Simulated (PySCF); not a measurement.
## Run report: Ra⁶⁹⁺, atomic calculation

System: Ra⁶⁹⁺, configuration 1s2 2s2 2p6 3s2 3p6 3d1, multiplicity 2.
Method: unrestricted LDA, even-tempered 17s13p7d4f3g, spin-free X2C-1e, Gaussian nucleus (PySCF).

## The input
```python
from pyscf import gto, scf, dft, mp, cc
mol = gto.M(atom="Ra 0 0 0", charge=69, spin=1, symmetry="D2h",
            basis=gto.etbs([(0, 17, 21, 2.5), (1, 13, 28, 2.5), (2, 7, 28, 2.5), (3, 4, 97, 2.7), (4, 3, 150, 2.7)]),
            nucmod="G")
mf = dft.UKS(mol, xc="LDA,VWN").sfx2c1e()
mf.irrep_nelec = {'Ag': (3, 3), 'B1g': (1, 0), 'B1u': (2, 2), 'B2u': (2, 2), 'B3u': (2, 2)}
mf.kernel()
```

The script is an equivalent of what the driver set up; the driver started from orbitals of its own, so the log can be shorter than this script's would be, and it computed the properties (radii, ⟨L²⟩, response) afterwards. It held the occupations shell by shell, which the script's counts by irreducible representation don't always enforce.

Hardware: 1 CPU thread, shared host.

## Output (extracts)
```
damping factor = 0
level_shift factor = 0
DIIS = <class 'pyscf.scf.diis.CDIIS'>
diis_start_cycle = 1
diis_space = 10
diis_damp = 0
SCF conv_tol = 1e-09
SCF conv_tol_grad = None
number electrons alpha = 10  beta = 9
XC functionals = LDA,VWN
    P. A. M. Dirac.,  Math. Proc. Cambridge Philos. Soc. 26, 376 (1930)
    F. Bloch.,  Z. Phys. 57, 545 (1929)
    S. H. Vosko, L. Wilk, and M. Nusair.,  Can. J. Phys. 58, 1200 (1980)
cycle= 1 E= -19491.509208964  delta_E= -0.0323  |g|= 0.0994  |ddm|= 0.0273
cycle= 2 E= -19491.5092212187  delta_E= -1.23e-05  |g|= 0.0046  |ddm|= 0.000581
cycle= 3 E= -19491.5092212552  delta_E= -3.66e-08  |g|= 0.00011  |ddm|= 3.41e-05
cycle= 4 E= -19491.5092212553  delta_E= -1.46e-11  |g|= 1.74e-06  |ddm|= 1.15e-06
converged SCF energy = -19491.5092212553  <S^2> = 0.75001545  2S+1 = 2.0000154
```

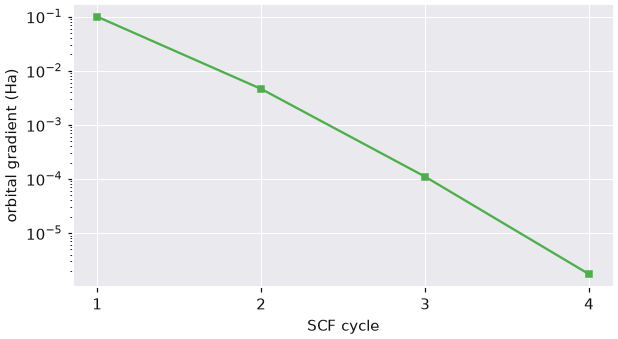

Convergence: orbital gradient against the SCF cycle. The residual falls at every step. It goes from 0.099 to 1.7×10⁻⁶ in 4 steps.

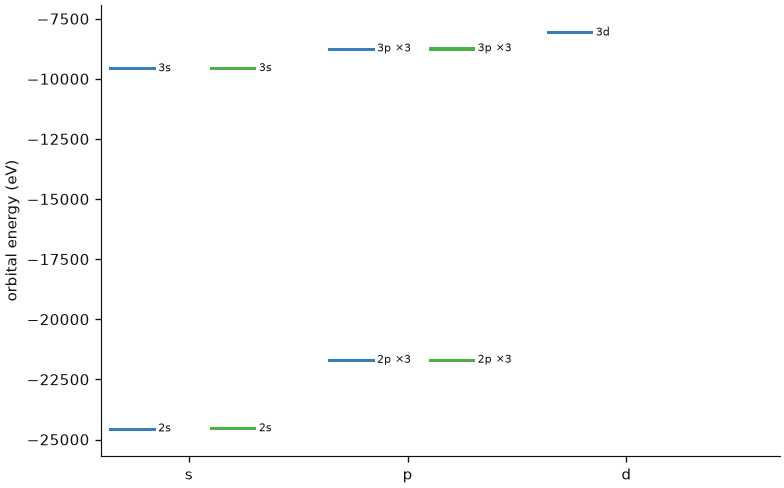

Orbital energies of the mean field, from the top down to −24.55 keV, by angular momentum, α spin at the left of each column and β at the right; ×n counts the orbitals under one label. Empty levels that the record names by l alone aren't drawn. The highest filled orbital is 3d α at −8066 eV, the lowest empty one d α at −8071 eV.

## Summary

- outcome: converged
- total energy: −19491.5092 hartree
- ⟨S²⟩: 0.750
- ⟨L²⟩: 6.00
- SCF iterations: 4
- CPU time: 0.69 s (integrals apart)

## Remarks

The driver held the occupations shell by shell, and empty d levels lie below the filled 3d.
